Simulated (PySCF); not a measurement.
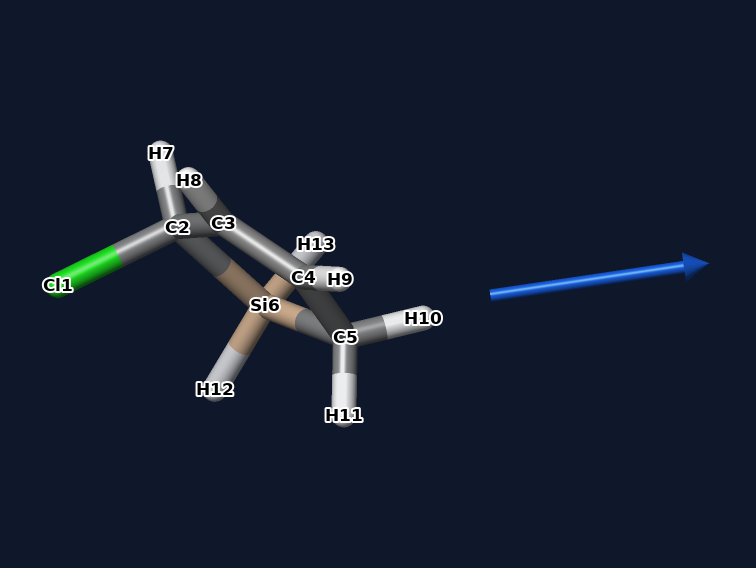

The arrow beside the molecule shows the direction of the dipole moment, from the negative to the positive end (its length means nothing). The geometry was computed by an optimisation with GFN2-xTB. No frequency run is at hand to confirm it as a minimum. Properties computed with CAM-B3LYP/def2-SVPD, gas phase (PySCF 2.14.0).

### How large is the dipole moment?

2.42 D; it points from the side of Cl1 to the side of H10 (the outermost atoms at the two ends).

The geometry is semi-empirical. Around Si such bond lengths and angles can be off by a tenth of an ångström or more and by several degrees, and values that hang on the shape move with them.

Timing: the TDDFT CAM-B3LYP/def2-SVPD run behind this (13 atoms in its input) took 82 s (wall time) on one thread of Intel Xeon at 2.5 GHz, with a peak memory of 0.83 GiB. The host was shared with other jobs.
